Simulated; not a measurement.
# Single-point calculation of ScAu

The run: single-point calculation of ScAu (Pm-3m, 2 atoms in the cell). Method and program: DFT r2SCAN, spin-orbit coupling, plane waves, PAW.

It belongs to a series of runs on one base structure; here: volume × 1.05, atoms carried along. Figures and captions count atoms from 1; the log counts them from 0 in places.

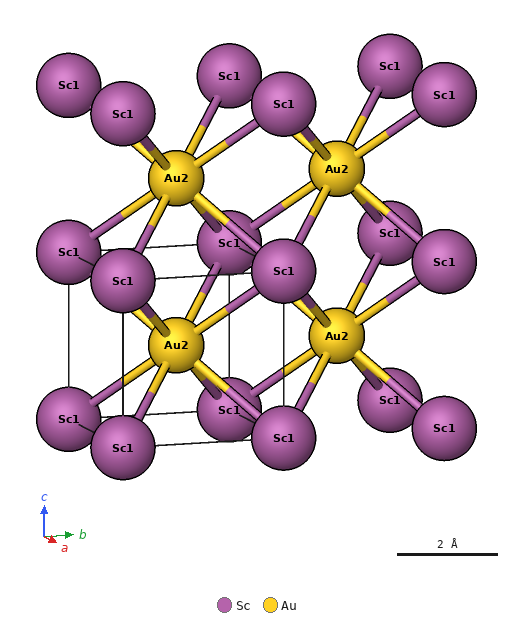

Fig. 1: The structure as given in the input (ball-and-stick view of the cell of the calculation, repeated 1 × 2 × 2, seen slightly off an axis; atoms are numbered from 1 in the order of the input). An atom can appear more than once, as a periodic image. Near neighbours in the periodic cell (some may lie outside the picture): Sc has 8 Au at 2.97 Å; Au has 8 Sc at 2.97 Å.

**The input**
```yaml
crystal:
  lattice:
    - [3.4252571246, 0.0, 0.0]
    - [0.0, 3.4252571246, 0.0]
    - [0.0, 0.0, 3.4252571246]
  atoms:
    - { symbol: Sc, position: [0.0, 0.0, 0.0] }
    - { symbol: Au, position: [0.5, 0.5, 0.5] }
basis:
  ecutwfc: 500
  ecutrho_ratio: 4
kpoints:
  mp_grid: { grid: [6, 6, 6] }
hamiltonian:
  xc: r2scan
scf:
  occupations: { method: gaussian, width: 0.05 }
output:
  forces: true
  stress: true
  eigenvalues: true
  populations: true
  topological_invariants: true
magnetization:
  noncollinear: true
  spin_orbit: true
```

Machine: 4 threads of Intel Xeon @ 2.50GHz (Skylake/Cascade Lake), 12 GiB of memory available, shared host.

Launched with:
```bash
dft run input.yaml --threads 4 --pin off --max-ram 9216MiB --backend cpu --events-out ev --progress --plain --runs-dir out
```

**The program's output**
```
band count auto-derived: 46 (N_el = 30.0; filled up to band 30; 38 without output.topological_invariants, output.pair_interaction, output.eigenstates.de_dk, output.active_space.bands or, under a hybrid functional, output.transmission)
Engine: dft, x86_64-unknown-linux-gnu
Pseudopotentials: kind: paw_fr
Pseudopotential: Sc, paw_fr, valence charge 11, recommended cutoff 500 eV (meta_gga), Sc.paw#standard-fr
Pseudopotential: Au, paw_fr, valence charge 19, recommended cutoff 500 eV (meta_gga), Au.paw#standard-fr
Functional definition: r2SCAN
  parameter k0 = 0.174
  parameter k1 = 0.065
  parameter a1 = 4.9479
  exchange = r2scan_x(k0 = k0, k1 = k1, a1 = a1)
  correlation = r2scan_c
non-collinear run that drives no moment, with spin-orbit: no starting moment large enough to seed its density (crystal.atoms[].spin), no starting occupations that ask for one, no magnetisation constraint and no magnetic field, so the semilocal B_xc is pinned to zero
Crystal: 2 atoms, lattice volume = 40.186 Å³
Basis set: ecut = 500 eV, 1021 PW (Γ), exchange–correlation on 100×100×100 points (64 copies of the dense FFT grid, shifted against one another)
Bands: 46, of which v1, the nominal top of the filled ones, is band 30 counted from 1 (29 counted from 0)
Symmetry: 48 space group operations + 48 with time reversal
Magnetic group: BNS 221.93 (UNI 1595), of the structure as read, at distance tolerance 3.4e-5 Å
k-points: 20 of 216
Projection manifold: j_resolved (fully-relativistic pseudo-atomic orbitals)
Non-local potential: Sc, projectors of the file, l = 0: 3, l = 1: 4, l = 2: 6, l = 3: 2
Non-local potential: Au, projectors of the file, l = 0: 3, l = 1: 4, l = 2: 4, l = 3: 2
PAW form: soft (Blöchl's): semilocal exchange-correlation on the pseudo side does not see the compensation charge
PAW frozen core: Sc, regenerated for the run's functional (the file was generated under x = pbe(κ = 0.804, μ = 0.2195149727645171), c = pbe(β = 0.06672455060314922))
PAW frozen core: Au, regenerated for the run's functional (the file was generated under x = pbe(κ = 0.804, μ = 0.2195149727645171), c = pbe(β = 0.06672455060314922))
PAW one-centre angular grid: Sc, 590 points (default); XC on 303 of its mesh's 2593 points in the sphere
PAW one-centre angular grid: Au, 590 points (default); XC on 160 Gauss nodes
Initial density: superposition of atomic densities (chi_scale 0.1, normalization cell, long waves kept (reshape's long-wave potential 0.00 eV rms))
Initial wavefunctions: pseudopotential atomic-orbital guess
Functional: x = r2scan, c = r2scan; τ floored in thin density (d = 2e-4 eV/Å³)
SCF iter   1: F=—  HF=-15285.920824 eV  |F-HF|=—  |Δ(HF+E_count)|=         —  Δρ=2.79e-1  dr2=5.94e1  dr2_τ=5.52e-1  dr2_m=0.00e0 (ungated)  ethr=3.10e-3  |M|=0.00e0 ∫|m|=0.00e0 μB  |m|>n=0.0e0 m-floor=0.0e0 τ_xc=0.0e0  β_m=0.30  ⟨swp⟩=6.8  Hψ=2069  notcnv=0  defer=24
preconditioner: auto → Resta (q_TF=auto, 2.599 Å⁻¹)  ε∞=11.1  [insulator: Δε(μ)=0.061 eV  Ē_g=6.908 eV  σ=0.050 eV  W_gap=0.58  n_scr=18 (ndim 8)  ℏωp=21.9 eV  f_vac=0.000  D(μ)=5.72/eV (n_scr^D=80)  ε∞_Penn≈11.1]
spin=Noncollinear: Resta preconditioning applied to the charge; magnetization (m_x, m_y, m_z) channels mix plain (no charge-response kernel on spin).
SCF iter   2: F=—  HF=-15279.730434 eV  |F-HF|=—  |Δ(HF+E_count)|=    6.19e0  Δρ=3.85e-2  dr2=4.15e-1  dr2_τ=4.30e-1  dr2_m=0.00e0 (ungated)  ethr=3.10e-3  |M|=0.00e0 ∫|m|=0.00e0 μB  |m|>n=0.0e0 m-floor=0.0e0 τ_xc=0.0e0  β_m=0.30  ⟨swp⟩=3.0  Hψ=984  notcnv=0  defer=150
SCF iter   3: F=—  HF=-15280.112923 eV  |F-HF|=—  |Δ(HF+E_count)|=   3.82e-1  Δρ=2.78e-2  dr2=2.17e-1  dr2_τ=2.42e-3  dr2_m=0.00e0 (ungated)  ethr=1.38e-3  |M|=0.00e0 ∫|m|=0.00e0 μB  |m|>n=0.0e0 m-floor=0.0e0 τ_xc=0.0e0  β_m=0.65  ⟨swp⟩=2.0  Hψ=602  notcnv=0  defer=190
SCF iter   4: F=—  HF=-15280.188057 eV  |F-HF|=—  |Δ(HF+E_count)|=   7.51e-2  Δρ=5.33e-3  dr2=8.51e-3  dr2_τ=3.48e-4  dr2_m=0.00e0 (ungated)  ethr=7.25e-4  |M|=0.00e0 ∫|m|=0.00e0 μB  |m|>n=0.0e0 m-floor=0.0e0 τ_xc=0.0e0  β_m=0.82  ⟨swp⟩=2.1  Hψ=778  notcnv=0  defer=188
SCF iter   5: F=—  HF=-15280.190030 eV  |F-HF|=—  |Δ(HF+E_count)|=   1.97e-3  Δρ=2.53e-3  dr2=3.20e-3  dr2_τ=3.22e-5  dr2_m=0.00e0 (ungated)  ethr=2.84e-5  |M|=0.00e0 ∫|m|=0.00e0 μB  |m|>n=0.0e0 m-floor=0.0e0 τ_xc=0.0e0  β_m=0.80  ⟨swp⟩=2.0  Hψ=720  notcnv=0  defer=188
SCF iter   6: F=—  HF=-15280.189872 eV  |F-HF|=—  |Δ(HF+E_count)|=   1.58e-4  Δρ=6.84e-4  dr2=3.02e-4  dr2_τ=2.02e-6  dr2_m=0.00e0 (ungated)  ethr=1.07e-5  |M|=0.00e0 ∫|m|=0.00e0 μB  |m|>n=0.0e0 m-floor=0.0e0 τ_xc=0.0e0  β_m=0.90  ⟨swp⟩=2.0  Hψ=642  notcnv=0  defer=188
SCF iter   7: F=—  HF=-15280.189947 eV  |F-HF|=—  |Δ(HF+E_count)|=   7.48e-5  Δρ=1.13e-4  dr2=4.29e-6  dr2_τ=4.79e-8  dr2_m=0.00e0 (ungated)  ethr=1.01e-6  |M|=0.00e0 ∫|m|=0.00e0 μB  |m|>n=0.0e0 m-floor=0.0e0 τ_xc=0.0e0  β_m=0.95  ⟨swp⟩=2.0  Hψ=507  notcnv=0  defer=188
SCF iter   8: F=—  HF=-15280.189936 eV  |F-HF|=—  |Δ(HF+E_count)|=   1.09e-5  Δρ=6.12e-5  dr2=1.66e-6  dr2_τ=2.11e-8  dr2_m=0.00e0 (ungated)  ethr=1.43e-8  |M|=0.00e0 ∫|m|=0.00e0 μB  |m|>n=0.0e0 m-floor=0.0e0 τ_xc=0.0e0  β_m=0.97  ⟨swp⟩=2.0  Hψ=544  notcnv=0  defer=188
SCF iter   9: F=—  HF=-15280.189936 eV  |F-HF|=—  |Δ(HF+E_count)|=   2.21e-7  Δρ=1.48e-5  dr2=1.61e-7  dr2_τ=1.01e-9  dr2_m=0.00e0 (ungated)  ethr=5.52e-9  |M|=0.00e0 ∫|m|=0.00e0 μB  |m|>n=0.0e0 m-floor=0.0e0 τ_xc=0.0e0  β_m=0.99  ⟨swp⟩=2.0  Hψ=586  notcnv=0  defer=188
SCF iter  10: F=-15280.189937 eV  HF=-15280.189937 eV  |F-HF|=2.89e-9  |Δ(HF+E_count)|=   7.62e-8  Δρ=2.79e-6  dr2=2.61e-9  dr2_τ=2.51e-11  dr2_m=0.00e0 (ungated)  ethr=3.33e-10  |M|=0.00e0 ∫|m|=0.00e0 μB  |m|>n=0.0e0 m-floor=0.0e0 τ_xc=0.0e0  ⟨swp⟩=11.2  Hψ=2134  notcnv=0
Converged-ψ floor refinement (derivative, response, wavefunction or occupation consumer): ⟨swp⟩=5.2  Hψ=3470  notcnv=0
SCF 1 converged in 10 iterations: F = -15280.189937 eV  dr2 = 2.61e-9
  greatest PAW one-centre occupation: 1.003 electrons in one spin orbital (limit 2), on the Au atom at site 1 (counted from 0), in its partial waves of l = 0
```

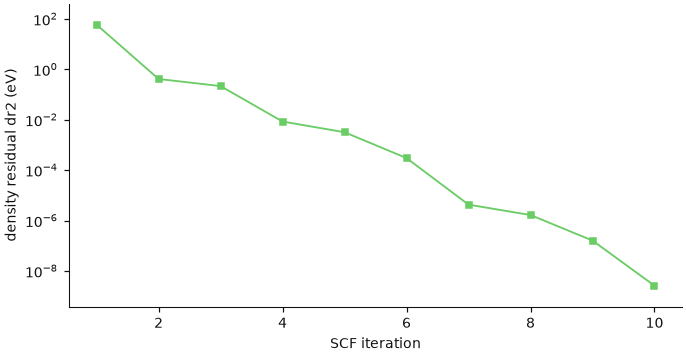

Fig. 2: Convergence of the self-consistent field: density residual dr2 against the SCF iteration. The residual falls at every step.

```
NSCF: frozen V_eff on 10 k-points
SCF converged after 10 iterations
Magnetization: |M| = 0.0000 μB,  M = (+0.0000, +0.0000, +0.0000) μB
Absolute magnetization: 0.0000 μB (∫|m|)
  site 0: m = (+0.0000, +0.0000, +0.0000) μB, |m| = 0.0000 μB  (R = 1.22 Å)
  site 1: m = (+0.0000, +0.0000, +0.0000) μB, |m| = 0.0000 μB  (R = 1.22 Å)
Free energy (F): -15280.189937 eV
Harris-Foulkes:  -15280.189937 eV  (|F-HF|=2.89e-9)
Internal energy: -15280.187184 eV  (E = F + TS)
E sigma→0 (E₀):  -15280.188560 eV
Entropy (-TS):   -0.002753 eV (-1.376 meV/atom)
Fermi energy:    14.797744 eV
--- Per-component energies (eV) ---
  E_band       = -478.745172
  E_kinetic    = 864.544253
  E_local      = -2878.511049  (includes V_loc(G=0)·N_el)
  E_nonlocal   = 138.747946
  E_hartree    = 1152.331705
  E_xc         = -320.327433
  E_vxc        = -452.460431  (∫ρ·V_xc dr)
  E_paw        = -10657.317358  (= ΣΔE_a)
  E_vpaw       = -486.994433  (= ΣTr[D̂ρ^β])
  E_aug_tail   = 0.000664  (compensation charges beyond the density's cutoff)
  E_vtau       = 31.266405  (kinetic-family band-sum trace: ∫τ·v_τ [+ j·A + Jᵃ·Aᵃ] dr)
  E_ewald      = -3579.223803
  E_core_change = -0.432111  (= ΣΔE_core)
  E_smearing   = -0.002753  (= −TS)
  E_closure    = 0.000000  (closes the sum)
  Σ components = -15280.189937   (vs F -15280.189937, Δ=0.00e0)
--- Forces (eV/Å), atoms counted from 1 ---
  atom   1  Sc    -0.00000000     0.00000000     0.00000000
  atom   2  Au     0.00000000     0.00000000     0.00000000
  max |Σ_I F_I| component: 2.10e-30 eV/Å
--- Stress (GPa, compression-positive) ---
       -4.249654       0.000000       0.000000
       -0.000000      -4.249654       0.000000
        0.000000       0.000000      -4.249654
  P = ⅓ Tr σ = -4.2497 GPa (-42.497 kbar)
--- Band table (eV; the first three rows and the last of 20) ---
  k-point 0: bands = ["-93.2566", "-93.2566", "-56.2381", "-56.2381", "-39.8763", "-39.8763", "-39.8763", "-39.8763", "-37.5570", "-37.5570", "-15.4482", "-15.4482", "-14.9389", "-14.9389", "-14.9389", "-14.9389", "6.5329", "6.5329", "8.5477", "8.5477", "8.5477", "8.5477", "10.3254", "10.3254", "10.3254", "10.3254", "10.9855", "10.9855", "15.8673", "15.8673", "15.8673", "15.8673", "17.6913", "17.6913", "17.6913", "17.6913", "17.7818", "17.7818", "20.0774", "20.0774", "21.5084", "21.5084", "21.5084", "21.5084", "27.1430", "27.1430"]
  k-point 1: bands = ["-93.2565", "-93.2565", "-56.2385", "-56.2385", "-39.8804", "-39.8804", "-39.8759", "-39.8759", "-37.5535", "-37.5535", "-15.4585", "-15.4585", "-14.9619", "-14.9619", "-14.9369", "-14.9369", "6.9698", "6.9698", "8.6220", "8.6220", "8.7192", "8.7192", "10.3005", "10.3005", "10.3493", "10.3493", "10.9467", "10.9467", "15.6705", "15.6705", "15.7388", "15.7388", "16.9687", "16.9687", "17.1241", "17.1241", "17.6234", "17.6234", "19.3130", "19.3130", "21.9002", "21.9002", "22.7148", "22.7148", "27.6850", "27.6850"]
  k-point 2: bands = ["-93.2564", "-93.2564", "-56.2393", "-56.2393", "-39.8885", "-39.8885", "-39.8750", "-39.8750", "-37.5464", "-37.5464", "-15.4829", "-15.4829", "-15.0036", "-15.0036", "-14.9328", "-14.9328", "7.9587", "7.9587", "8.7711", "8.7711", "9.2144", "9.2144", "10.3743", "10.3743", "10.4171", "10.4171", "10.9211", "10.9211", "14.2178", "14.2178", "15.2567", "15.2567", "16.1419", "16.1419", "16.3099", "16.3099", "17.4212", "17.4212", "18.3048", "18.3048", "24.2355", "24.2355", "25.2092", "25.2092", "27.3065", "27.3065"]
  k-point 19: bands = ["-93.2558", "-93.2558", "-56.2429", "-56.2429", "-39.8943", "-39.8943", "-39.8943", "-39.8943", "-37.5253", "-37.5253", "-15.5488", "-15.5488", "-15.0477", "-15.0477", "-15.0477", "-15.0477", "8.7820", "8.7820", "8.7820", "8.7820", "9.7845", "9.7845", "11.4107", "11.4107", "11.4107", "11.4107", "12.8889", "12.8889", "13.5848", "13.5848", "13.5848", "13.5848", "16.0727", "16.0727", "18.1572", "18.1572", "18.1572", "18.1572", "21.9498", "21.9498", "22.1452", "22.1452", "22.1452", "22.1452", "22.4342", "22.4342"]
--- Löwdin populations: 2 sites ---
  site symbol       q [e]
     0     Sc     10.7756
     1     Au     18.8267
  spilling = 0.013255 (of n_electrons = 30.000000)
--- Topological invariants of the lowest 30 bands, as many as the electrons (of this functional, at the state reached) ---
  no Z2 indices: the filled and the empty bands touch
  bands 30 and 31 are not found separated in these cells of the mesh, within one of each symmetry-equivalent set of those that the search began with, neighbours on one line: 3
    smallest gap kept 0 eV, known to 2.3e-4 eV, at k = (0.5000, 0.5000, 0.5000) in reciprocal vectors, cells: 1
    smallest gap kept 0 eV, known to 2.3e-4 eV, at k = (0.0000, 0.0000, 0.0000) in reciprocal vectors, cells: 2
  smallest direct gap kept (no minimum is searched for): 0 eV, known to 2.3e-4 eV, at k = (-0.5000, -0.5000, -0.5000) in reciprocal vectors
  plane       ν
  k1 = 0      –   in a cell that reaches it, or an image of one, bands 30 and 31 touch: smallest gap kept 0 eV, known to 2.3e-4 eV, at k = (0.0000, 0.0000, 0.0000) in reciprocal vectors
  k1 = 1/2    –   in a cell that reaches it, or an image of one, bands 30 and 31 touch: smallest gap kept 0 eV, known to 2.3e-4 eV, at k = (0.5000, 0.5000, 0.5000) in reciprocal vectors
  k2 = 0      –   in a cell that reaches it, or an image of one, bands 30 and 31 touch: smallest gap kept 0 eV, known to 2.3e-4 eV, at k = (0.0000, 0.0000, 0.0000) in reciprocal vectors
  k2 = 1/2    –   in a cell that reaches it, or an image of one, bands 30 and 31 touch: smallest gap kept 0 eV, known to 2.3e-4 eV, at k = (0.5000, 0.5000, 0.5000) in reciprocal vectors
  k3 = 0      –   in a cell that reaches it, or an image of one, bands 30 and 31 touch: smallest gap kept 0 eV, known to 2.3e-4 eV, at k = (0.0000, 0.0000, 0.0000) in reciprocal vectors
  k3 = 1/2    –   in a cell that reaches it, or an image of one, bands 30 and 31 touch: smallest gap kept 0 eV, known to 2.3e-4 eV, at k = (0.5000, 0.5000, 0.5000) in reciprocal vectors
```

**File populations.tsv**
```
# site	symbol	l	j	q
# orbitals = lowdin
# n_electrons = 30.000000
# spilling = 0.013255
0	Sc	0_3S	0.5	1.979861
0	Sc	0_4S	0.5	0.931513
0	Sc	1_3P	0.5	1.998870
0	Sc	1_3P	1.5	3.997424
0	Sc	2_3D	1.5	0.663329
0	Sc	2_3D	2.5	1.204639
1	Au	0_5S	0.5	1.984106
1	Au	0_6S	0.5	1.252546
1	Au	1_5P	0.5	1.998178
1	Au	1_5P	1.5	3.992941
1	Au	2_5D	1.5	3.889402
1	Au	2_5D	2.5	5.709535
```

**Results in brief**

```csv
quantity,value
outcome,converged
space group (tolerance 0.01 Å),Pm-3m (221)
electrons treated,30
free energy,−15280.1899 eV
Fermi energy,14.798 eV
gap on the k-point mesh,none (metallic)
net moment of the cell,0.00 μB
integrated absolute moment,0.00 μB
pressure,−4.25 GPa
largest force (length of the vector),under 0.001 eV/Å
wall time,51 s (CPU time 3.1 min)
peak memory,0.86 GiB
```
